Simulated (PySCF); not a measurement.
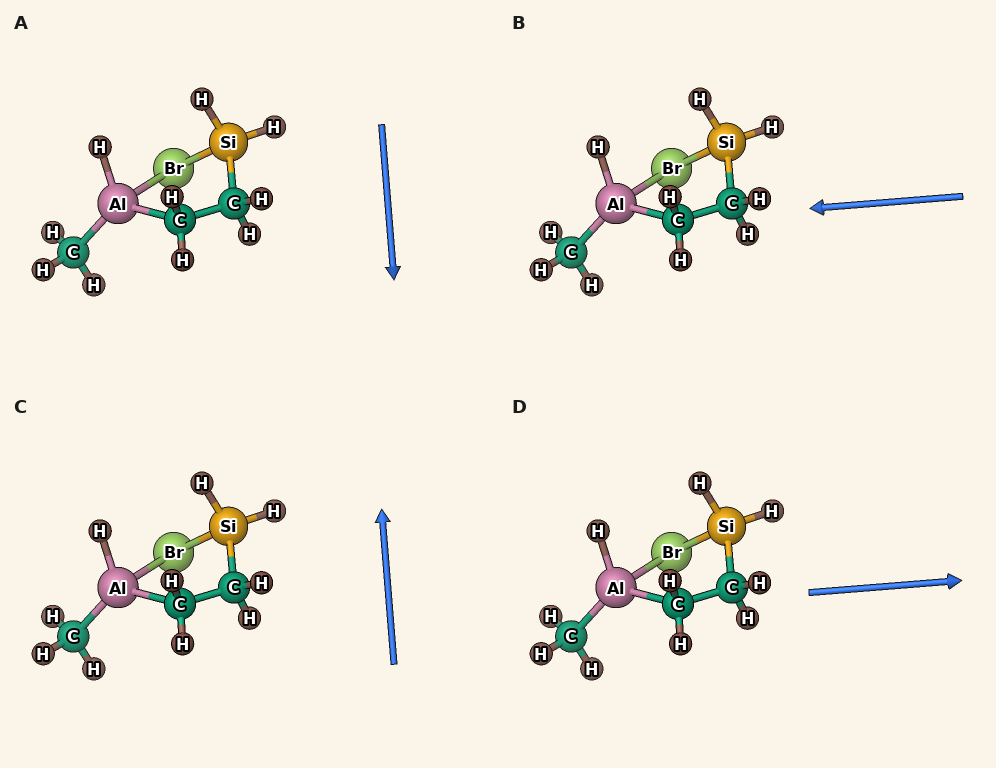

The same molecule four times, each with an arrow. Computed geometry: GFN2-xTB optimisation. No frequency run is at hand to confirm it as a minimum. Method: CAM-B3LYP/def2-SVPD, gas phase (PySCF 2.14.0).

**Which arrow points along the dipole moment, from the negative to the positive end?**

D. The dipole moment is 2.71 D.

The geometry is semi-empirical. Around Al, Br, Si such bond lengths and angles can be off by a tenth of an ångström or more and by several degrees, and values that hang on the shape move with them.

The TDDFT CAM-B3LYP/def2-SVPD run behind this (16 atoms in its input) took 70 s (wall time) on one thread of Arm Neoverse V1, with a peak memory of 1 GiB. The host was shared with other jobs, which can slow a run.
